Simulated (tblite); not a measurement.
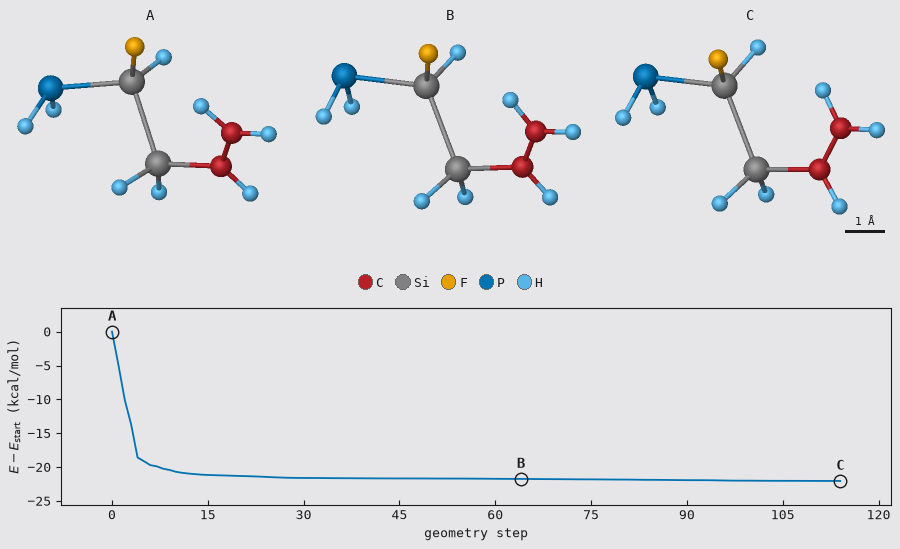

Frames of a relaxation of C$_{2}$H$_{8}$FPSi$_{2}$, marked on the history of the run. Style: ball-and-stick. Shown at a tilt.

Level of theory: GFN2-xTB geometry optimisation, gas phase (tblite 0.8.0). 

### What happens along the run?

The largest move after the best rigid fit is that of an H atom, 0.89 Å. By element the largest moves are H 0.89 Å, F 0.54 Å, C 0.36 Å, P 0.36 Å, Si 0.23 Å. Among the contacts that change: Si–Si 2.235 → 2.327 Å, H–P 1.467 → 1.385 Å, F–Si 1.705 → 1.624 Å, C–Si 1.834 → 1.884 Å. Bond angles that change, for instance: H–P–H 108.7° → 92.3°, Si–Si–P 105.0° → 118.1°, Si–P–H 105.8° → 94.0°. Among other motions, groups turn about C–Si by about 35°. After 114 geometry steps the energy has fallen by 22.0 kcal/mol. Cost: 1.3 s on 1 thread of Arm Neoverse N1 (shared host). From step 0 to 64: P and H atoms move most (0.36 Å), energy −21.7 kcal/mol. From step 64 to 114: an H atom moves most (0.67 Å), energy −0.30 kcal/mol.
